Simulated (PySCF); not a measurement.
C$_{3}$H$_{6}$O$_{2}$Si (SMILES C=C[SiH2]C(=O)O)

Input file:

```
{"job": {"kind": "uv", "xc": "CAM-B3LYP", "basis": "def2-SVPD", "dynamic": true, "nstates": 6, "ntriplets": 0}, "charge": 0, "multiplicity": 1}
C      2.400544    -0.083645    -0.776596
C      1.420622    -0.484166     0.041381
Si     0.042226     0.630258     0.605486
C     -1.622534    -0.278178     0.246706
O     -1.703703    -1.459406     0.026110
O     -2.698974     0.520260     0.299553
H      2.450003     0.939785    -1.165957
H      3.199837    -0.759959    -1.099492
H      1.415387    -1.525286     0.388218
H      0.089626     1.938016    -0.111311
H      0.063019     0.868382     2.081158
H     -3.474912    -0.044434     0.133481
```

Run with:

```sh
OMP_NUM_THREADS=1 python probes_run.py task.json out
```

Geometry: PBE0-D3(BJ)/def2-SVP.

Level of theory: PySCF 2.14.0, CAM-B3LYP/def2-SVPD, SCF density, gas phase.

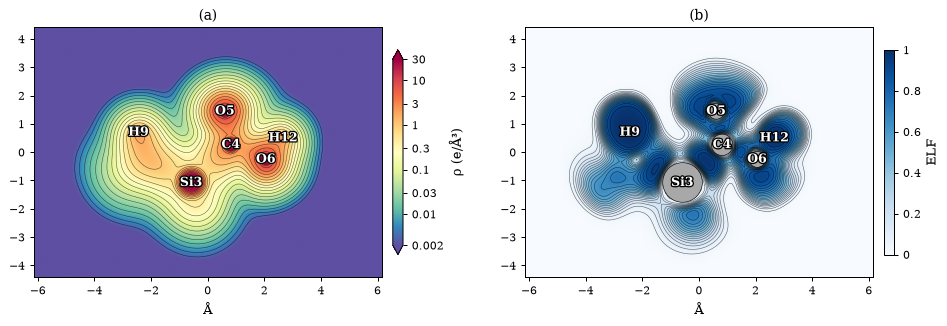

Figure 1. (a) total electron density; (b) electron localisation function on the plane of atoms Si3, C4 and O6. Grey discs cover the atomic cores in the ELF map.

> Interpret the plot.

- The section cuts through Si, C, O and H sites.
- C–O (1.20 Å): ρ is about 3.4 e/Å³ halfway; the ELF peaks at about 0.90 between the atoms: a short, multiple covalent bond.
- O–H (0.97 Å): the density is about 3.7 e/Å³ at the midpoint; the ELF climbs to about 1 towards the hydrogen, as it does in any bond to H (a covalent bond by its length).
- C–O (1.34 Å): ρ at the midpoint is about 2.5 e/Å³; the ELF peaks at about 0.90 between the atoms (a polar covalent bond).
- C–Si (1.93 Å): the density is about 0.92 e/Å³ at the midpoint; the ELF peaks at about 1 between the atoms, as expected for localised, covalent bonding.
- The ELF also peaks beside O6 and O5, away from the bonds: lone-pair regions.

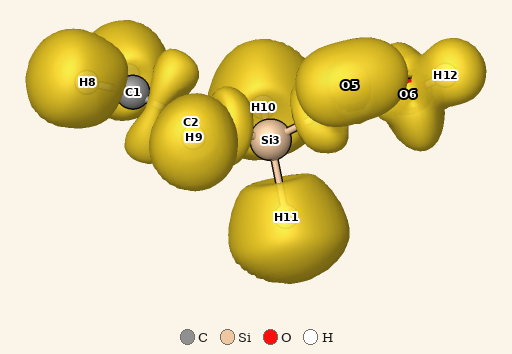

Figure 2. Isosurface of the ELF at 0.75 (yellow), seen from one side. Core shells and regions of very low density are left out.

> Where are the electrons localised?

At this value the surface marks out one region between bonded C–C atoms (shared pairs), two regions between bonded C–Si atoms (shared pairs), five regions around hydrogen nuclei, one region on O in which the atom's valence shell and bonds are merged and one joined region spread over several atoms (H, O), in which their bonds and any lone pairs are merged. Along the contacts the grid gives the following. C–C (1.34 Å): the ELF peaks at about 0.95 between the atoms: a short, multiple covalent bond.

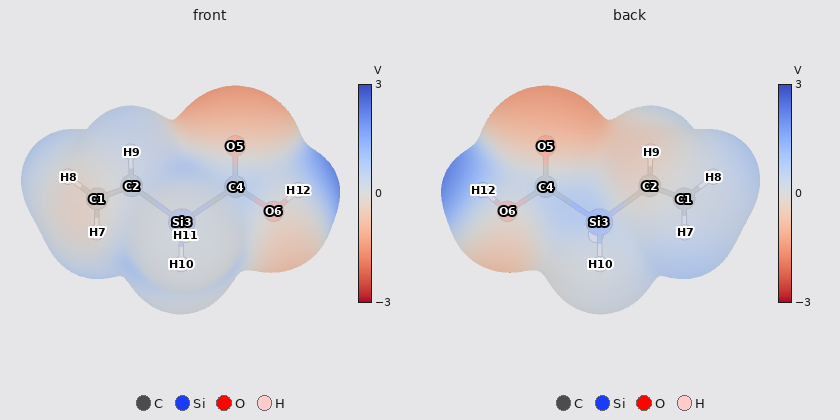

Figure 3. The molecular electrostatic potential painted on the density surface at 0.001 e/bohr³, seen from the front and from behind; the colour scale runs from red (negative) to blue (positive).

> Which sites attract a positive test charge, and which a negative one?

A positive charge is drawn to the negative regions and a negative charge to the positive ones. The most negative region (about −1.4 V) lies over O5, the most positive (about +2.0 V) over H12. O5 is a likely acceptor of a hydrogen bond.

Run time: the TDDFT CAM-B3LYP/def2-SVPD run behind this (12 atoms in its input) took 22 s on one thread (processor not recorded).
